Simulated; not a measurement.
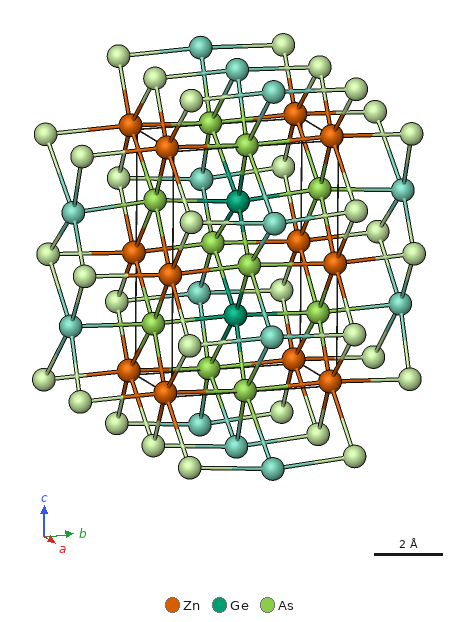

**Figure 1.** The starting structure (ball-and-stick view of the cell of the calculation, set on other vectors, seen slightly off an axis; neighbours outside the cell are drawn fainter). Near neighbours in the crystal (not all of them lie inside the picture): Zn has 6 As at 2.49 to 2.75 Å; Ge has 6 As at 2.44 to 3.02 Å; As has 4 Ge at 2.44 to 3.02 Å and 2 Zn at 2.49 to 2.62 Å; As has 2 Ge at 2.51 to 2.59 Å and 4 Zn at 2.54 to 2.75 Å.

Run report: ZnGeAs₂, geometry relaxation (part 1 of 3)

System: ZnGeAs₂ (P1, 8 atoms in the cell).
Method: DFT, PBEsol, plane waves, PAW, no spin polarisation.

The structure was built on a prototype by a generator; it need not be a known phase.

### Input file
```yaml
crystal:
  lattice:
    - [3.7874094067, -0.0454341821, -0.0150236468]
    - [-0.0908683642, 7.4368567341, 0.0593617577]
    - [-0.0204908931, 0.0404820296, 5.0907414409]
  atoms:
    - { symbol: Zn, position: [-0.0065553514, 0.0193705878, -0.0417353348] }
    - { symbol: Ge, position: [0.4563561456, 0.2698712414, 0.4840714175] }
    - { symbol: As, position: [0.0395118262, 0.0014747183, 0.4532691755] }
    - { symbol: As, position: [0.4870051223, 0.2546816189, -0.0077204576] }
    - { symbol: Zn, position: [-0.0314569732, 0.5018364141, -0.0215642788] }
    - { symbol: Ge, position: [0.4991867165, 0.7284946627, 0.5047601217] }
    - { symbol: As, position: [0.0023376678, 0.5157070492, 0.465464672] }
    - { symbol: As, position: [0.4925385919, 0.7572864073, -0.0009340143] }
kpoints:
  mp_grid: { grid: [6, 2, 4] }
hamiltonian:
  xc: pbesol
scf:
  occupations: { method: fermi_dirac, width: 0.05 }
relax:
  f_tol: 0.01
  cell: {}
  max_steps: 120
```

Command:
```bash
dft run input.yaml --threads 2 --pin off --max-ram 2211MiB --backend cpu --events-out ev --progress --plain --runs-dir out
```

### Output
```
Engine: dft, aarch64-unknown-linux-gnu
Pseudopotentials: kind: paw
Pseudopotential: Zn, paw, valence charge 12, recommended cutoff 420 eV (normal), Zn.paw
Pseudopotential: Ge, paw, valence charge 14, recommended cutoff 420 eV (normal), Ge.paw
Pseudopotential: As, paw, valence charge 15, recommended cutoff 420 eV (normal), As.paw
Functional definition: PBEsol
  exchange = pbesol_x
  correlation = pbesol_c
Crystal: 8 atoms, lattice volume = 143.356 Å³
Basis set: ecut = 420 eV, 2819 PW (Γ), exchange–correlation on 54×100×72 points (8 copies of the dense FFT grid, shifted against one another)
Bands: 68, of which v1, the nominal top of the filled ones, is band 56 counted from 1 (55 counted from 0)
Symmetry: 1 space group operations
Space group: P1 (ITA 1), of the structure as read, at distance tolerance 5.2e-5 Å
k-points: 28 of 48 (time reversal used)
Non-local potential: Zn, projectors of the file, l = 0: 2, l = 1: 2, l = 2: 3, l = 3: 1
Non-local potential: Ge, projectors of the file, l = 0: 2, l = 1: 2, l = 2: 3, l = 3: 1
Non-local potential: As, projectors of the file, l = 0: 2, l = 1: 2, l = 2: 3, l = 3: 1
PAW form: soft (Blöchl's): semilocal exchange-correlation on the pseudo side does not see the compensation charge
PAW frozen core: Zn, regenerated for the run's functional, and the local potential with it (the file was generated under x = pbe(κ = 0.804, μ = 0.2195149727645171), c = pbe(β = 0.06672455060314922))
PAW frozen core: Ge, regenerated for the run's functional, and the local potential with it (the file was generated under x = pbe(κ = 0.804, μ = 0.2195149727645171), c = pbe(β = 0.06672455060314922))
PAW frozen core: As, regenerated for the run's functional, and the local potential with it (the file was generated under x = pbe(κ = 0.804, μ = 0.2195149727645171), c = pbe(β = 0.06672455060314922))
PAW one-centre angular grid: Zn, 590 points (default); XC on 64 Gauss nodes
PAW one-centre angular grid: Ge, 590 points (default); XC on 64 Gauss nodes
PAW one-centre angular grid: As, 590 points (default); XC on 64 Gauss nodes
Initial density: superposition of atomic densities (neutral atoms: chi_scale 0, normalization atom), corrected by the library's trained network
Initial wavefunctions: pseudopotential atomic-orbital guess
Functional: x = pbesol(κ = 0.804, μ = 0.12345679012345678), c = pbesol(β = 0.046)
SCF iter   1: F=—  HF=-34319.812729 eV  |F-HF|=—  |Δ(HF+E_count)|=         —  Δρ=4.75e-3  dr2=3.36e-2  ethr=1.77e-3  ⟨swp⟩=5.9  Hψ=7088  notcnv=0  defer=6
preconditioner: auto → Kerker (q_TF=auto, 2.618 Å⁻¹)  [metal: Δε(μ)=0.036 eV  Ē_g=15.325 eV  σ=0.050 eV  W_gap=0.18  n_scr=42 (ndim 8)  ℏωp=26.3 eV  f_vac=0.000  D(μ)=4.17/eV (n_scr^D=32)]
SCF iter   2: F=—  HF=-34319.804153 eV  |F-HF|=—  |Δ(HF+E_count)|=   8.58e-3  Δρ=2.08e-3  dr2=9.31e-3  ethr=3.00e-5  ⟨swp⟩=2.3  Hψ=3331  notcnv=0  defer=52
SCF iter   3: F=—  HF=-34319.802502 eV  |F-HF|=—  |Δ(HF+E_count)|=   1.65e-3  Δρ=1.60e-3  dr2=3.56e-3  ethr=8.31e-6  ⟨swp⟩=2.0  Hψ=2371  notcnv=0  defer=52
SCF iter   4: F=—  HF=-34319.801539 eV  |F-HF|=—  |Δ(HF+E_count)|=   9.62e-4  Δρ=4.15e-4  dr2=3.43e-4  ethr=3.18e-6  ⟨swp⟩=2.0  Hψ=2398  notcnv=0  defer=52
SCF iter   5: F=—  HF=-34319.801493 eV  |F-HF|=—  |Δ(HF+E_count)|=   4.64e-5  Δρ=2.16e-4  dr2=9.47e-5  ethr=3.06e-7  ⟨swp⟩=2.0  Hψ=2407  notcnv=0  defer=52
SCF iter   6: F=—  HF=-34319.801493 eV  |F-HF|=—  |Δ(HF+E_count)|=   3.48e-7  Δρ=6.26e-5  dr2=9.48e-6  ethr=8.46e-8  ⟨swp⟩=2.0  Hψ=2785  notcnv=0  defer=52
SCF iter   7: F=—  HF=-34319.801490 eV  |F-HF|=—  |Δ(HF+E_count)|=   3.48e-6  Δρ=3.16e-5  dr2=2.56e-6  ethr=8.47e-9  ⟨swp⟩=2.0  Hψ=3227  notcnv=0  defer=52
SCF iter   8: F=—  HF=-34319.801490 eV  |F-HF|=—  |Δ(HF+E_count)|=   6.62e-9  Δρ=1.52e-5  dr2=5.16e-7  ethr=2.28e-9  ⟨swp⟩=2.0  Hψ=2804  notcnv=0  defer=52
SCF iter   9: F=—  HF=-34319.801490 eV  |F-HF|=—  |Δ(HF+E_count)|=   6.60e-8  Δρ=1.69e-5  dr2=3.34e-7  ethr=4.61e-10  ⟨swp⟩=2.0  Hψ=2438  notcnv=0  defer=52
SCF iter  10: F=-34319.801490 eV  HF=-34319.801490 eV  |F-HF|=1.24e-8  |Δ(HF+E_count)|=   1.63e-7  Δρ=3.14e-6  dr2=2.20e-8  ethr=8.93e-11  ⟨swp⟩=3.0  Hψ=7276  notcnv=0
SCF 1 converged in 10 iterations: F = -34319.801490 eV  dr2 = 2.20e-8
  greatest PAW one-centre occupation: 0.999 electrons in one spin orbital (limit 2), on the As atom at site 6 (counted from 0), in its partial waves of l = 2
relax step   1: F+E_penalty+E_count = -34319.80148970 eV  Δ(F+E_penalty+E_count) = +0.000e0 eV  max|allowed force component| = 1.429e0 eV/Å  Δτ_max = 0.0000 Å  P = +3.851 GPa  Ω = 143.356 Å³  (10 SCF iters, dr2 threshold 1.00e-7 eV, accepted)
Crystal: 8 atoms, lattice volume = 148.334 Å³
Basis set: ecut = 420 eV, 2925 PW (Γ), exchange–correlation on 54×100×72 points (8 copies of the dense FFT grid, shifted against one another)
Initial density: handed on by an earlier stage of this run
Initial wavefunctions: those handed on with the density
iter 1 solved again at ethr=6.82e-5 eV; its pass at ethr=3.10e-3 eV (dr2=7.64e-2 eV) is discarded
SCF iter   1: F=—  HF=-34320.196493 eV  |F-HF|=—  |Δ(HF+E_count)|=         —  Δρ=9.24e-3  dr2=7.79e-2  ethr=6.82e-5  ⟨swp⟩=2.4  Hψ=9967  notcnv=0
preconditioner: auto → Kerker (q_TF=auto, 2.603 Å⁻¹)  [metal: Δε(μ)=0.031 eV  Ē_g=15.213 eV  σ=0.050 eV  W_gap=0.15  n_scr=44 (ndim 8)  ℏωp=25.9 eV  f_vac=0.000  D(μ)=4.66/eV (n_scr^D=36)]
SCF iter   2: F=—  HF=-34320.185337 eV  |F-HF|=—  |Δ(HF+E_count)|=   1.12e-2  Δρ=5.23e-3  dr2=2.87e-2  ethr=6.82e-5  ⟨swp⟩=2.0  Hψ=2193  notcnv=0
SCF iter   3: F=—  HF=-34320.182056 eV  |F-HF|=—  |Δ(HF+E_count)|=   3.28e-3  Δρ=1.65e-3  dr2=2.80e-3  ethr=2.56e-5  ⟨swp⟩=2.1  Hψ=3691  notcnv=0
SCF iter   4: F=—  HF=-34320.180445 eV  |F-HF|=—  |Δ(HF+E_count)|=   1.61e-3  Δρ=6.90e-4  dr2=7.08e-4  ethr=2.50e-6  ⟨swp⟩=3.2  Hψ=3392  notcnv=0
SCF iter   5: F=—  HF=-34320.180350 eV  |F-HF|=—  |Δ(HF+E_count)|=   9.55e-5  Δρ=1.79e-4  dr2=1.14e-4  ethr=6.32e-7  ⟨swp⟩=2.0  Hψ=3057  notcnv=0
SCF iter   6: F=—  HF=-34320.180304 eV  |F-HF|=—  |Δ(HF+E_count)|=   4.52e-5  Δρ=9.24e-5  dr2=3.18e-5  ethr=1.02e-7  ⟨swp⟩=2.0  Hψ=3474  notcnv=0
SCF iter   7: F=—  HF=-34320.180304 eV  |F-HF|=—  |Δ(HF+E_count)|=   2.18e-7  Δρ=5.35e-5  dr2=7.54e-6  ethr=2.84e-8  ⟨swp⟩=2.0  Hψ=3221  notcnv=0
SCF iter   8: F=—  HF=-34320.180304 eV  |F-HF|=—  |Δ(HF+E_count)|=   5.90e-7  Δρ=2.83e-5  dr2=1.34e-6  ethr=6.73e-9  ⟨swp⟩=2.0  Hψ=3363  notcnv=0
SCF iter   9: F=-34320.180303 eV  HF=-34320.180303 eV  |F-HF|=2.54e-7  |Δ(HF+E_count)|=   5.86e-7  Δρ=1.20e-5  dr2=2.37e-7  ethr=7.14e-10  ⟨swp⟩=5.0  Hψ=7262  notcnv=0
SCF 2 converged in 9 iterations: F = -34320.180303 eV  dr2 = 2.37e-7
  greatest PAW one-centre occupation: 0.999 electrons in one spin orbital (limit 2), on the As atom at site 2 (counted from 0), in its partial waves of l = 2
relax step   2: F+E_penalty+E_count = -34320.18030267 eV  Δ(F+E_penalty+E_count) = -3.788e-1 eV  max|allowed force component| = 2.298e-1 eV/Å  Δτ_max = 0.1769 Å  P = -0.237 GPa  Ω = 148.334 Å³  energy of the carried Pulay correction = -1.477e-3 eV  (9 SCF iters, dr2 threshold 8.00e-7 eV, accepted)
[... from here on the SCF iterations and repeated set-up lines of each step are left out, up to the last step ...]
SCF 3 converged in 8 iterations: F = -34320.234326 eV  dr2 = 2.12e-7
relax step   3: F+E_penalty+E_count = -34320.23432636 eV  Δ(F+E_penalty+E_count) = -5.402e-2 eV  max|allowed force component| = 2.378e-1 eV/Å  Δτ_max = 0.0672 Å  P = -0.177 GPa  Ω = 147.600 Å³  energy of the carried Pulay correction = -1.262e-3 eV  (8 SCF iters, dr2 threshold 8.00e-7 eV, accepted)
SCF 4 converged in 8 iterations: F = -34320.272830 eV  dr2 = 4.43e-7
relax step   4: F+E_penalty+E_count = -34320.27282956 eV  Δ(F+E_penalty+E_count) = -3.850e-2 eV  max|allowed force component| = 3.028e-1 eV/Å  Δτ_max = 0.0870 Å  P = +0.262 GPa  Ω = 146.413 Å³  energy of the carried Pulay correction = -9.131e-4 eV  (8 SCF iters, dr2 threshold 8.00e-7 eV, accepted)
SCF 5 converged in 6 iterations: F = -34320.290444 eV  dr2 = 5.29e-7
relax step   5: F+E_penalty+E_count = -34320.29044357 eV  Δ(F+E_penalty+E_count) = -1.761e-2 eV  max|allowed force component| = 2.010e-1 eV/Å  Δτ_max = 0.0233 Å  P = +0.141 GPa  Ω = 146.489 Å³  energy of the carried Pulay correction = -9.356e-4 eV  (6 SCF iters, dr2 threshold 8.00e-7 eV, accepted)
SCF 6 converged in 7 iterations: F = -34320.298135 eV  dr2 = 7.84e-7
relax step   6: F+E_penalty+E_count = -34320.29813547 eV  Δ(F+E_penalty+E_count) = -7.692e-3 eV  max|allowed force component| = 1.766e-1 eV/Å  Δτ_max = 0.0567 Å  P = -0.262 GPa  Ω = 147.276 Å³  energy of the carried Pulay correction = -1.167e-3 eV  (7 SCF iters, dr2 threshold 8.00e-7 eV, accepted)
SCF 7 converged in 8 iterations: F = -34320.318770 eV  dr2 = 1.55e-7
relax step   7: F+E_penalty+E_count = -34320.31877013 eV  Δ(F+E_penalty+E_count) = -2.063e-2 eV  max|allowed force component| = 1.866e-1 eV/Å  Δτ_max = 0.0905 Å  P = -0.320 GPa  Ω = 148.055 Å³  energy of the carried Pulay correction = -1.396e-3 eV  (8 SCF iters, dr2 threshold 8.00e-7 eV, accepted)
SCF 8 converged in 7 iterations: F = -34320.331569 eV  dr2 = 2.04e-7
relax step   8: F+E_penalty+E_count = -34320.33156876 eV  Δ(F+E_penalty+E_count) = -1.280e-2 eV  max|allowed force component| = 1.326e-1 eV/Å  Δτ_max = 0.0241 Å  P = -0.179 GPa  Ω = 147.986 Å³  energy of the carried Pulay correction = -1.375e-3 eV  (7 SCF iters, dr2 threshold 8.00e-7 eV, accepted)
SCF 9 converged in 7 iterations: F = -34320.341451 eV  dr2 = 4.73e-7
relax step   9: F+E_penalty+E_count = -34320.34145124 eV  Δ(F+E_penalty+E_count) = -9.882e-3 eV  max|allowed force component| = 1.541e-1 eV/Å  Δτ_max = 0.0726 Å  P = +0.415 GPa  Ω = 147.728 Å³  energy of the carried Pulay correction = -1.300e-3 eV  (7 SCF iters, dr2 threshold 8.00e-7 eV, accepted)
SCF 10 converged in 7 iterations: F = -34320.353130 eV  dr2 = 1.86e-7
relax step  10: F+E_penalty+E_count = -34320.35313008 eV  Δ(F+E_penalty+E_count) = -1.168e-2 eV  max|allowed force component| = 1.383e-1 eV/Å  Δτ_max = 0.0589 Å  P = +0.210 GPa  Ω = 148.295 Å³  energy of the carried Pulay correction = -1.465e-3 eV  (7 SCF iters, dr2 threshold 8.00e-7 eV, accepted)
SCF 11 converged in 7 iterations: F = -34320.361947 eV  dr2 = 2.52e-7
relax step  11: F+E_penalty+E_count = -34320.36194706 eV  Δ(F+E_penalty+E_count) = -8.817e-3 eV  max|allowed force component| = 6.465e-2 eV/Å  Δτ_max = 0.0688 Å  P = +0.197 GPa  Ω = 148.342 Å³  energy of the carried Pulay correction = -1.479e-3 eV  (7 SCF iters, dr2 threshold 8.00e-7 eV, accepted)
SCF 12 converged in 6 iterations: F = -34320.366628 eV  dr2 = 2.87e-7
relax step  12: F+E_penalty+E_count = -34320.36662832 eV  Δ(F+E_penalty+E_count) = -4.681e-3 eV  max|allowed force component| = 4.984e-2 eV/Å  Δτ_max = 0.0179 Å  P = -0.061 GPa  Ω = 148.997 Å³  energy of the carried Pulay correction = -1.670e-3 eV  (6 SCF iters, dr2 threshold 8.00e-7 eV, accepted)
SCF 13 converged in 7 iterations: F = -34320.369553 eV  dr2 = 1.44e-7
relax step  13: F+E_penalty+E_count = -34320.36955298 eV  Δ(F+E_penalty+E_count) = -2.925e-3 eV  max|allowed force component| = 2.168e-2 eV/Å  Δτ_max = 0.0362 Å  P = +0.019 GPa  Ω = 149.295 Å³  energy of the carried Pulay correction = -1.756e-3 eV  (7 SCF iters, dr2 threshold 1.55e-7 eV, accepted)
SCF 14 converged in 10 iterations: F = -34320.376685 eV  dr2 = 2.28e-8
relax step  14: F+E_penalty+E_count = -34320.37668517 eV  Δ(F+E_penalty+E_count) = -7.132e-3 eV  max|allowed force component| = 1.194e-1 eV/Å  Δτ_max = 0.1951 Å  P = +0.418 GPa  Ω = 150.920 Å³  energy of the carried Pulay correction = -2.224e-3 eV  (10 SCF iters, dr2 threshold 8.77e-8 eV, accepted)
SCF 15 converged in 7 iterations: F = -34320.381507 eV  dr2 = 6.37e-7
relax step  15: F+E_penalty+E_count = -34320.38150703 eV  Δ(F+E_penalty+E_count) = -4.822e-3 eV  max|allowed force component| = 5.440e-2 eV/Å  Δτ_max = 0.0975 Å  P = +0.066 GPa  Ω = 150.582 Å³  energy of the carried Pulay correction = -2.127e-3 eV  (7 SCF iters, dr2 threshold 8.00e-7 eV, accepted)
SCF 16 converged in 8 iterations: F = -34320.394718 eV  dr2 = 7.15e-8
relax step  16: F+E_penalty+E_count = -34320.39471778 eV  Δ(F+E_penalty+E_count) = -1.321e-2 eV  max|allowed force component| = 5.885e-2 eV/Å  Δτ_max = 0.0814 Å  P = +0.122 GPa  Ω = 151.751 Å³  energy of the carried Pulay correction = -2.462e-3 eV  (8 SCF iters, dr2 threshold 1.85e-7 eV, accepted)
SCF 17 converged in 8 iterations: F = -34320.377744 eV  dr2 = 5.63e-7
relax step  17: F+E_penalty+E_count = -34320.37774365 eV  Δ(F+E_penalty+E_count) = +1.697e-2 eV  max|allowed force component| = 3.004e-1 eV/Å  Δτ_max = 0.1749 Å  P = +0.312 GPa  Ω = 154.453 Å³  energy of the carried Pulay correction = -3.225e-3 eV  (8 SCF iters, dr2 threshold 6.53e-7 eV, rejected (line search))
SCF 18 converged in 13 iterations: F = -34320.400692 eV  dr2 = 7.15e-11
relax step  18: F+E_penalty+E_count = -34320.40069155 eV  Δ(F+E_penalty+E_count) = -5.974e-3 eV  max|allowed force component| = 3.546e-2 eV/Å  Δτ_max = 0.0471 Å  P = -0.112 GPa  Ω = 153.345 Å³  energy of the carried Pulay correction = -2.913e-3 eV  (13 SCF iters, accepted)
SCF 19 converged in 8 iterations: F = -34320.404342 eV  dr2 = 3.35e-8
relax step  19: F+E_penalty+E_count = -34320.40434234 eV  Δ(F+E_penalty+E_count) = -3.651e-3 eV  max|allowed force component| = 2.464e-2 eV/Å  Δτ_max = 0.0310 Å  P = -0.007 GPa  Ω = 153.636 Å³  energy of the carried Pulay correction = -2.995e-3 eV  (8 SCF iters, dr2 threshold 1.35e-7 eV, accepted)
SCF 20 converged in 9 iterations: F = -34320.385702 eV  dr2 = 3.66e-8
relax step  20: F+E_penalty+E_count = -34320.38570217 eV  Δ(F+E_penalty+E_count) = +1.864e-2 eV  max|allowed force component| = 1.813e-1 eV/Å  Δτ_max = 0.1085 Å  P = +0.127 GPa  Ω = 155.347 Å³  energy of the carried Pulay correction = -3.474e-3 eV  (9 SCF iters, dr2 threshold 5.63e-8 eV, rejected (line search))
SCF 21 converged in 14 iterations: F = -34320.408792 eV  dr2 = 2.99e-11
relax step  21: F+E_penalty+E_count = -34320.40879183 eV  Δ(F+E_penalty+E_count) = -4.449e-3 eV  max|allowed force component| = 4.601e-2 eV/Å  Δτ_max = 0.0271 Å  P = +0.054 GPa  Ω = 154.141 Å³  energy of the carried Pulay correction = -3.137e-3 eV  (14 SCF iters, accepted)
SCF 22 converged in 8 iterations: F = -34320.403647 eV  dr2 = 4.81e-8
relax step  22: F+E_penalty+E_count = -34320.40364672 eV  Δ(F+E_penalty+E_count) = +5.145e-3 eV  max|allowed force component| = 7.000e-2 eV/Å  Δτ_max = 0.0418 Å  P = +0.089 GPa  Ω = 154.935 Å³  energy of the carried Pulay correction = -3.359e-3 eV  (8 SCF iters, dr2 threshold 1.32e-7 eV, rejected (line search))
SCF 23 converged in 13 iterations: F = -34320.409446 eV  dr2 = 2.80e-11
relax step  23: F+E_penalty+E_count = -34320.40944636 eV  Δ(F+E_penalty+E_count) = -6.545e-4 eV  max|allowed force component| = 1.770e-2 eV/Å  Δτ_max = 0.0158 Å  P = -0.182 GPa  Ω = 154.934 Å³  energy of the carried Pulay correction = -3.359e-3 eV  (13 SCF iters, accepted)
SCF 24 converged in 6 iterations: F = -34320.410059 eV  dr2 = 5.36e-8
relax step  24: F+E_penalty+E_count = -34320.41005927 eV  Δ(F+E_penalty+E_count) = -6.129e-4 eV  max|allowed force component| = 9.903e-3 eV/Å  Δτ_max = 0.0097 Å  P = -0.011 GPa  Ω = 154.531 Å³  energy of the carried Pulay correction = -3.246e-3 eV  (6 SCF iters, dr2 threshold 1.40e-7 eV, accepted)
SCF 25 converged in 6 iterations: F = -34320.410095 eV  dr2 = 7.83e-9
relax step  25: F+E_penalty+E_count = -34320.41009464 eV  Δ(F+E_penalty+E_count) = -3.537e-5 eV  max|allowed force component| = 9.929e-3 eV/Å  Δτ_max = 0.0027 Å  P = +0.003 GPa  Ω = 154.547 Å³  energy of the carried Pulay correction = -3.251e-3 eV  (6 SCF iters, dr2 threshold 1.23e-8 eV, accepted)
SCF 26 converged in 10 iterations: F = -34320.447492 eV  dr2 = 3.70e-11
relax step  26: F+E_penalty+E_count = -34320.44749199 eV  Δ(F+E_penalty+E_count) = -3.740e-2 eV  max|allowed force component| = 1.050e-2 eV/Å  Δτ_max = 0.0000 Å  P = +0.400 GPa  Ω = 154.547 Å³  stress off target by 1.08e0 GPa  SCF on the basis re-selected at this cell (its energy is not comparable with the rows above)  (10 SCF iters)
SCF 27 converged in 7 iterations: F = -34320.454918 eV  dr2 = 1.50e-7
```

The PBEsol relaxation behind this (8 atoms in its input) needed 6.7 min (wall time) on 2 threads of Arm Neoverse V2, with a peak memory of 0.57 GiB. The host was shared, so the time is rough. The program was a development build.
